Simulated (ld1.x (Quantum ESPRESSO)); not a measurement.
# A TM potential for Mn, from input to tests

Aim: build the potential from the settings below, then test how well it stands in for the atom: other configurations, scattering, ghost states and the plane-wave cutoff that it needs.

Method: ld1.x (Quantum ESPRESSO) 7.5, PBEsol, scalar-relativistic.

## 1. The design

The settings as typed:

```
element                 : manganese (Mn, Z = 25)
type                    : norm-conserving Troullier–Martins (Kleinman–Bylander form)
frozen core             : [Ar]
valence charge          : 7
reference configuration : 3d6 4s1 4p0
partial waves           : 4s (bound): rc 1.85 bohr; 4p (bound, empty): rc 2.60 bohr; 3d (bound): rc 1.65 bohr
local potential         : the d channel
core correction         : not asked for
```

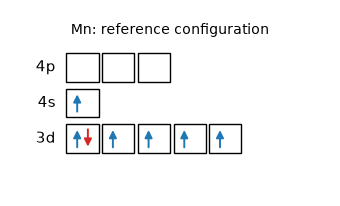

The outer shells as boxes. The arrows follow Hund's rule for the drawing; the calculation itself is spin-unpolarised.

The nodes and maxima of the atom's own shells, from an earlier all-electron run, set the scale for the radii.

All-electron outer shells of the reference configuration (PBEsol, scalar-relativistic, ld1.x):

```
shell  level (eV)  outermost node (bohr)  outermost maximum (bohr)
   3s      -81.38                   0.34                      0.74
   3p      -50.36                   0.31                      0.75
   4s       -4.14                   1.06                      2.63
   3d       -3.39                      –                      0.77
   4p       -0.89                   1.18                      3.79
```

## 2. The generation run

Mn.in

```
 &input
   title='Mn', zed=25., rel=1, dft='PBESOL', iswitch=3,
   config='[Ar] 3d6 4s1 4p0',
   nld=3, rlderiv=2.85, eminld=-2.0, emaxld=5.0, deld=0.02
 /
 &inputp
   pseudotype=2, tm=.true., lloc=2,
   nlcc=.false.,
   file_pseudopw='Mn.UPF', file_wfcaegen='ae.wfc', file_wfcncgen='nc.wfc', file_beta='beta', file_chi='chi'
 /
3
4S  1  0   1.00   0.00  1.85  1.85  0.0
4P  2  1   0.00   0.00  2.60  2.60  0.0
3D  3  2   6.00   0.00  1.65  1.65  0.0
 &test
   configts(1)='3d6 4s1 4p0'
 /
```

Command:

```bash
$ ld1.x < Mn.in > Mn.out
```

Output in Mn.out (without the banner and most projector matrices):

```text
     Program LD1 v.7.5
     --------------------------- All-electron run ----------------------------

     Mn
     scalar relativistic calculation

     atomic number is 25.00
     dft =PBESOL   lsd =0 sic =0 latt =0  beta=0.20 tr2=1.0E-14
     Exchange-correlation= PBESOL
                           (   1   4  10   8   0   0   0)
     mesh =1187 r(mesh) = 100.09544 a.u. xmin = -7.00 dx = 0.01250
     1 Ry =  13.60569312 eV, c = 137.03599908

     n l     nl                  e(Ry)          e(Ha)          e(eV)
     1 0     1S 1( 2.00)      -471.7469      -235.8735     -6418.4436
     2 0     2S 1( 2.00)       -54.2664       -27.1332      -738.3321
     2 1     2P 1( 6.00)       -45.9396       -22.9698      -625.0400
     3 0     3S 1( 2.00)        -5.9812        -2.9906       -81.3790
     3 1     3P 1( 6.00)        -3.7013        -1.8506       -50.3587
     3 2     3D 1( 6.00)        -0.2492        -0.1246        -3.3910
     4 0     4S 1( 1.00)        -0.3043        -0.1522        -4.1403
     4 1     4P 1( 0.00)        -0.0652        -0.0326        -0.8870

     final scf error:  3.2E-15 reached in  27 iterations

     Etot =   -2314.357796 Ry,   -1157.178898 Ha,  -31488.441945 eV

     Ekin =    2339.578903 Ry,    1169.789452 Ha,   31831.592595 eV
     Encl =   -5534.258779 Ry,   -2767.129389 Ha,  -75297.426607 eV
     Eh   =     982.219043 Ry,     491.109522 Ha,   13363.770884 eV
     Exc  =    -101.896964 Ry,     -50.948482 Ha,   -1386.378818 eV

     normalization and overlap integrals

     s(1S/1S) =  1.000000  <r> =   0.0609  <r2> =    0.0050  r(max) =   0.0400
     s(2S/2S) =  1.000000  <r> =   0.2797  <r2> =    0.0924  r(max) =   0.2331
     s(2P/2P) =  1.000000  <r> =   0.2472  <r2> =    0.0752  r(max) =   0.1885
     s(3S/3S) =  1.000000  <r> =   0.8565  <r2> =    0.8481  r(max) =   0.7361
     s(3P/3P) =  1.000000  <r> =   0.9130  <r2> =    0.9862  r(max) =   0.7547
     s(3D/3D) =  1.000000  <r> =   1.3806  <r2> =    2.7433  r(max) =   0.7739
     s(4S/4S) =  1.000000  <r> =   3.2934  <r2> =   12.6931  r(max) =   2.6343
     s(4P/4P) =  1.000000  <r> =   5.1547  <r2> =   32.3842  r(max) =   3.7853

     ------------------------ End of All-electron run ------------------------

     --------------------- Generating NC pseudopotential ---------------------

      Generating local pot.: lloc=2, matching radius rcloc =   1.6500

      Wfc   4S  rcut= 1.833  Using Troullier-Martins method

      Wfc   4P  rcut= 2.602  Using Troullier-Martins method

     ------------------- End of pseudopotential generation -------------------

     [... the all-electron block is printed once more ...]


     Computing logarithmic derivative in   2.85735
     Message from routine run_pseudo:
     Warning: convergence not achieved
     Computing logarithmic derivative in   2.85735
     Computing the partial wave expansion
     R is outside the sphere for l=    0 j= 0.00
     R is outside the sphere for l=    1 j= 0.00
       no projector for channel:   2

     ---------------------- Testing the pseudopotential ----------------------

     Mn
     scalar relativistic calculation

     atomic number is 25.00   valence charge is  7.00
     dft =PBESOL   lsd =0 sic =0 latt =0  beta=0.20 tr2=1.0E-14
     mesh =1187 r(mesh) = 100.09544 xmin = -7.00 dx = 0.01250

     n l     nl             e AE (Ry)        e PS (Ry)    De AE-PS (Ry)
     3 2     3D   1( 6.00)       -0.24924       -0.24924        0.00000
     1 0     4S   1( 1.00)       -0.30431       -0.30431       -0.00000
     2 1     4P   1( 0.00)       -0.06519       -0.06519       -0.00000

     eps = 2.2E-12  iter =201

     Etot =   -2314.357796 Ry,   -1157.178898 Ha,  -31488.441945 eV
     Etotps =   -28.689462 Ry,     -14.344731 Ha,    -390.340011 eV

     Ekin =      51.352432 Ry,      25.676216 Ha,     698.685428 eV
     Encl =    -102.954437 Ry,     -51.477218 Ha,   -1400.766470 eV
     Ehrt =      28.794064 Ry,      14.397032 Ha,     391.763200 eV
     Ecxc =      -6.305818 Ry,      -3.152909 Ha,     -85.795027 eV
     Epseu=       0.424297 Ry,       0.212149 Ha,       5.772857 eV

     ---------------------- End of pseudopotential test ----------------------
```

Wall time 3 s (1 thread of Neoverse-V2, shared host). (Generation and the later configuration tests together.)

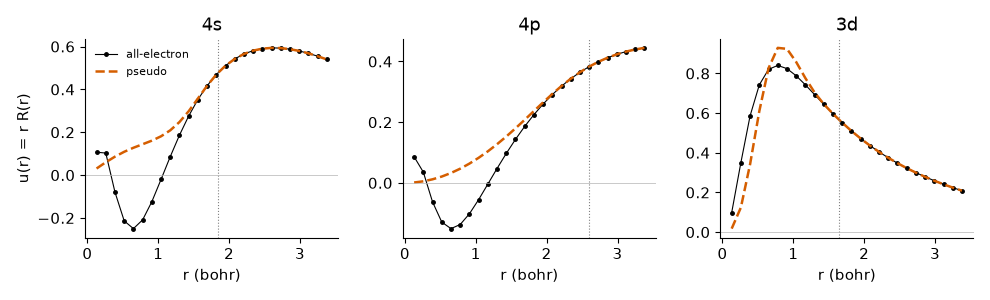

Bound waves of the atom and their pseudo partners (4s, 4p, 3d), with the matching radii dotted. The curves join 26 sampled radii, too few to resolve the innermost nodes.

## 3. Transferability test

Mn.test.in

```
 &input
   title='Mn', zed=25., rel=1, dft='PBESOL', iswitch=2,
   config='[Ar] 3d6 4s1 4p0'
 /
 &test
   file_pseudo='Mn.UPF', nconf=8,
   configts(1)='3d6 4s1 4p0',
   configts(2)='3d5 4s2 4p0',
   configts(3)='3d5 4s1 4p0',
   configts(4)='3d5 4s0 4p0',
   configts(5)='3d4 4s2 4p0',
   configts(6)='3d5 4s1.5 4p0',
   configts(7)='3d5.5 4s1.5 4p0',
   configts(8)='3d4 4s2 4p1'
 /
```

Command:

```bash
$ ld1.x < Mn.test.in > Mn.test.out
```

Mn.test.out, the pseudopotential blocks, each with the warnings that came before it:

```text
     Warning: convergence not achieved
     ---------------------- Testing the pseudopotential ----------------------

     Mn
     scalar relativistic calculation

     atomic number is 25.00   valence charge is  7.00
     dft =PBESOL   lsd =0 sic =0 latt =0  beta=0.20 tr2=1.0E-14
     mesh =1187 r(mesh) = 100.09544 xmin = -7.00 dx = 0.01250

     n l     nl             e AE (Ry)        e PS (Ry)    De AE-PS (Ry)
     3 2     3D   1( 6.00)       -0.24924       -0.24924        0.00000
     1 0     4S   1( 1.00)       -0.30431       -0.30431       -0.00000
     2 1     4P   1( 0.00)       -0.06519       -0.06519       -0.00000

     eps = 1.8E-12  iter =201

     Etot =   -2314.357796 Ry,   -1157.178898 Ha,  -31488.441945 eV
     Etotps =   -28.689462 Ry,     -14.344731 Ha,    -390.340011 eV

     Ekin =      51.352432 Ry,      25.676216 Ha,     698.685428 eV
     Encl =    -102.954437 Ry,     -51.477218 Ha,   -1400.766470 eV
     Ehrt =      28.794064 Ry,      14.397032 Ha,     391.763200 eV
     Ecxc =      -6.305818 Ry,      -3.152909 Ha,     -85.795027 eV
     Epseu=       0.424297 Ry,       0.212149 Ha,       5.772857 eV

     ---------------------- End of pseudopotential test ----------------------

     Warning: convergence not achieved
     ---------------------- Testing the pseudopotential ----------------------

     Mn
     [...]
     n l     nl             e AE (Ry)        e PS (Ry)    De AE-PS (Ry)
     3 2     3D   1( 5.00)       -0.49935       -0.51038        0.01103  !
     1 0     4S   1( 2.00)       -0.37665       -0.37486       -0.00179
     2 1     4P   1( 0.00)       -0.09902       -0.09641       -0.00261

     eps = 1.2E-12  iter =201

     Etot =   -2314.330920 Ry,   -1157.165460 Ha,  -31488.076280 eV
     Etotps =   -28.657009 Ry,     -14.328505 Ha,    -389.898473 eV
     dEtot_ae =       0.026876 Ry
     dEtot_ps =       0.032452 Ry,   Delta E=      -0.005577 Ry

     [...]
     ---------------------- End of pseudopotential test ----------------------

     Warning: convergence not achieved
     Warning: n=2, l=1 expected 0 nodes, found 1
     ---------------------- Testing the pseudopotential ----------------------

     Mn
     [...]
     n l     nl             e AE (Ry)        e PS (Ry)    De AE-PS (Ry)
     3 2     3D   1( 5.00)       -1.09763       -1.10780        0.01018  !
     1 0     4S   1( 1.00)       -0.87298       -0.87122       -0.00175
     2 1     4P   1( 0.00)       -0.52585       -0.52585        0.00000

     eps = 8.1E-13  iter =201

     Etot =   -2313.711153 Ry,   -1156.855577 Ha,  -31479.643927 eV
     Etotps =   -28.038929 Ry,     -14.019464 Ha,    -381.489062 eV
     dEtot_ae =       0.646642 Ry
     dEtot_ps =       0.650533 Ry,   Delta E=      -0.003890 Ry

     [...]
     ---------------------- End of pseudopotential test ----------------------

     ---------------------- Testing the pseudopotential ----------------------

     Mn
     [...]
     n l     nl             e AE (Ry)        e PS (Ry)    De AE-PS (Ry)
     3 2     3D   1( 5.00)       -1.78459       -1.79345        0.00886  !
     1 0     4S   1( 0.00)       -1.41309       -1.40468       -0.00841  !
     2 1     4P   1( 0.00)       -1.00490       -1.00490        0.00000

     eps = 4.7E-18  iter = 12

     Etot =   -2312.571083 Ry,   -1156.285542 Ha,  -31464.132484 eV
     Etotps =   -26.902489 Ry,     -13.451244 Ha,    -366.027006 eV
     dEtot_ae =       1.786712 Ry
     dEtot_ps =       1.786973 Ry,   Delta E=      -0.000260 Ry

     [...]
     ---------------------- End of pseudopotential test ----------------------

     Warning: convergence not achieved
     ---------------------- Testing the pseudopotential ----------------------

     Mn
     [...]
     n l     nl             e AE (Ry)        e PS (Ry)    De AE-PS (Ry)
     3 2     3D   1( 4.00)       -1.48828       -1.51112        0.02283  !
     1 0     4S   1( 2.00)       -0.99860       -0.99631       -0.00230
     2 1     4P   1( 0.00)       -0.61280       -0.61280        0.00000

     eps = 5.1E-12  iter =201

     Etot =   -2313.359785 Ry,   -1156.679892 Ha,  -31474.863311 eV
     Etotps =   -27.668098 Ry,     -13.834049 Ha,    -376.443653 eV
     dEtot_ae =       0.998011 Ry
     dEtot_ps =       1.021363 Ry,   Delta E=      -0.023352 Ry

     [...]
     ---------------------- End of pseudopotential test ----------------------

     Warning: convergence not achieved
     ---------------------- Testing the pseudopotential ----------------------

     Mn
     [...]
     n l     nl             e AE (Ry)        e PS (Ry)    De AE-PS (Ry)
     3 2     3D   1( 5.00)       -0.78570       -0.79620        0.01050  !
     1 0     4S   1( 1.50)       -0.61733       -0.61560       -0.00174
     2 1     4P   1( 0.00)       -0.30280       -0.29945       -0.00335

     eps = 7.1E-12  iter =201

     Etot =   -2314.083187 Ry,   -1157.041593 Ha,  -31484.705701 eV
     Etotps =   -28.410141 Ry,     -14.205071 Ha,    -386.539664 eV
     dEtot_ae =       0.274609 Ry
     dEtot_ps =       0.279320 Ry,   Delta E=      -0.004712 Ry

     [...]
     ---------------------- End of pseudopotential test ----------------------

     Warning: convergence not achieved
     ---------------------- Testing the pseudopotential ----------------------

     Mn
     [...]
     n l     nl             e AE (Ry)        e PS (Ry)    De AE-PS (Ry)
     3 2     3D   1( 5.50)       -0.36120       -0.36536        0.00416
     1 0     4S   1( 1.50)       -0.33792       -0.33682       -0.00110
     2 1     4P   1( 0.00)       -0.08065       -0.07952       -0.00113

     eps = 5.2E-13  iter =201

     Etot =   -2314.366577 Ry,   -1157.183289 Ha,  -31488.561422 eV
     Etotps =   -28.697073 Ry,     -14.348536 Ha,    -390.443564 eV
     dEtot_ae =      -0.008781 Ry
     dEtot_ps =      -0.007611 Ry,   Delta E=      -0.001170 Ry

     [...]
     ---------------------- End of pseudopotential test ----------------------

     Warning: convergence not achieved
     ---------------------- Testing the pseudopotential ----------------------

     Mn
     [...]
     n l     nl             e AE (Ry)        e PS (Ry)    De AE-PS (Ry)
     3 2     3D   1( 4.00)       -0.95585       -1.51112        0.55526  !
     1 0     4S   1( 2.00)       -0.52892       -0.99631        0.46738  !
     2 1     4P   1( 1.00)       -0.19238       -0.19238        0.00000

     eps = 4.6E-12  iter =201

     Etot =   -2313.755543 Ry,   -1156.877772 Ha,  -31480.247880 eV
     Etotps =   -27.860474 Ry,     -13.930237 Ha,    -379.061064 eV
     dEtot_ae =       0.602253 Ry
     dEtot_ps =       0.828987 Ry,   Delta E=      -0.226735 Ry

     [...]
     ---------------------- End of pseudopotential test ----------------------
```

1 test gave no usable energy difference (3d4 4s2 4p1).

The tests as a table, with energies relative to 3d6 4s1 4p0. A star marks tests that logged a warning.

| valence configuration | charge | ΔE all-electron (eV) | error AE − PS (meV) |
| --- | --- | --- | --- |
| 3d5 4s2 4p0 * | 0 | 0.366 | -76 |
| 3d5 4s1 4p0 * | +1 | 8.798 | -53 |
| 3d5 4s0 4p0 | +2 | 24.309 | -3.5 |
| 3d4 4s2 4p0 * | +1 | 13.579 | -318 |
| 3d5 4s1.5 4p0 * | +0.5 | 3.736 | -64 |
| 3d5.5 4s1.5 4p0 * | 0 | -0.119 | -16 |

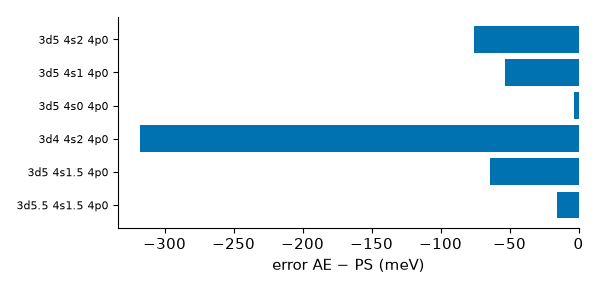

Error of the potential in each test configuration.

## 4. Does it scatter like the atom?

Taken from the files of the generation run. The phase is arctan(r·u′/u) with u = r·R, unwrapped, with energies in Ry. A pole is an energy at which the radial function vanishes at the test radius. The pseudo phase is shifted by a multiple of π to meet the all-electron one at the reference energy. Levels narrower than the energy grid can be missing from the poles. The last column is the largest difference on the grid between −1 and +1 Ry.

| channel | radius (bohr) | reference (Ry) | poles AE | poles PS | window around the reference with phases within 0.05 rad (Ry) | largest difference near zero (rad) |
| --- | --- | --- | --- | --- | --- | --- |
| s | 2.86 | -0.30 | 1.21 | 1.11, 4.10 | below 1.8 | 0.013 |
| p | 2.86 | -0.07 | 2.08 | 1.96 | below 3.0 | 0.010 |
| d | 2.86 | -0.25 | -0.12, 3.61 | -0.12, 3.96 | below 1.0 | 0.032 |

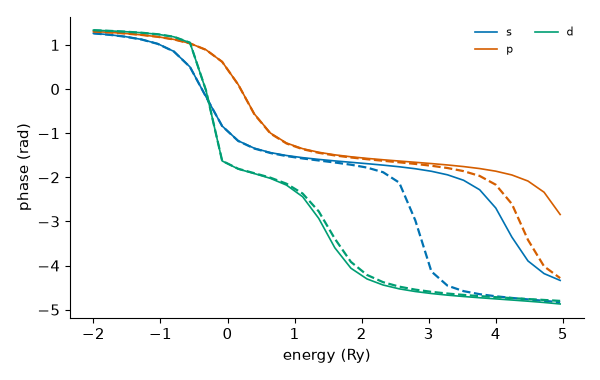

Phases by channel: all-electron solid, pseudo dashed.

## 5. Plane-wave convergence, by spherical Bessel functions

A separate test, outside the generator: the pseudo-atom's Hamiltonian at the reference potential is diagonalised in spherical Bessel functions j_l(qr) that vanish at 20 bohr, with q² up to the cutoff.

All-electron valence levels (Ry): 4s -0.3043, 4p -0.0652, 3d -0.2492. The lowest levels of each channel (Ry) by cutoff; the last column sums, over occupied levels, occupation times the distance from the level at 400 Ry. A positive value at high cutoff is not a bound level.

```
cutoff (Ry)     s #1     s #2     p #1     p #2     d #1    f #1  Σ f·Δε (mRy)
          8  -0.5714  -0.0993  -0.0650   0.0513   0.0558  0.1084        2035.4
         15  -4.7417  -0.2950  -0.0652   0.0512   0.0555  0.1084        1837.8
         25  -8.0110  -0.3034  -2.1948  -0.0651   0.0547  0.1084        1824.5
         40  -9.3367  -0.3039  -3.7531  -0.0651   0.0121  0.1084        1568.7
         60  -9.6184  -0.3042  -4.3723  -0.0651  -0.2088  0.1084         242.7
         90  -9.6412  -0.3043  -4.4457  -0.0651  -0.2487  0.1084           3.1
        120  -9.6444  -0.3043  -4.4464  -0.0651  -0.2491  0.1084           1.0
        140  -9.6446  -0.3043  -4.4468  -0.0651  -0.2491  0.1084           0.7
        180  -9.6447  -0.3043  -4.4470  -0.0651  -0.2492  0.1084           0.1
        400  -9.6448  -0.3043  -4.4470  -0.0651  -0.2492  0.1084           0.0
```

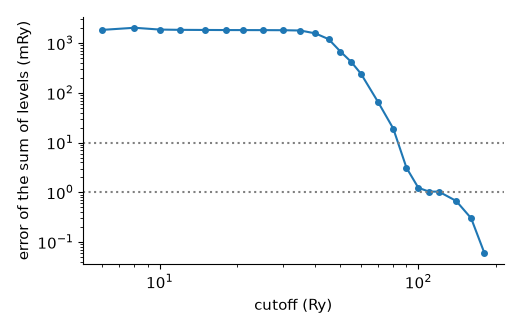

Occupation-weighted error of the valence levels against the cutoff; the dotted lines mark 10 and 1 mRy.

The sum stays within 10 mRy from 90 Ry and within 1 mRy from 140 Ry. The sum leaves out empty levels, which can need more. Ghost test: ghost states, bound below the all-electron valence or empty levels of the same l: s at -131.2 eV, p at -60.5 eV.

## 6. Results

| quantity | value |
| --- | --- |
| cutoffs for 10 and 1 mRy, occupied levels | 90 Ry and 140 Ry |
| bound ghosts | s at -131.22 eV, p at -60.51 eV |
| largest test error (AE − PS) | -318 meV, for 3d4 4s2 4p0 (one of 7 tests with a warning) (1 test unsolved) |
| largest phase difference near zero energy, channels read | 0.032 rad |

A bound ghost (s, p) makes it unfit for use: electrons can fall into a state that the atom doesn't have. By total energies transferability is poor: the largest error is 318 meV on 13.6 eV, for 3d4 4s2 4p0. Of the tests 1 gave no usable energy difference, which is a warning in itself. By its cutoff, 90 Ry for the looser tolerance, it is hard. The slowest occupied level is 3d: taken alone it needs 90 Ry to come within 1 mRy, against 25 Ry for 4s. Of the channels read, d scatters worst near zero energy, by up to 0.03 rad. These are tests on the free atom; a crystal test is still owed.
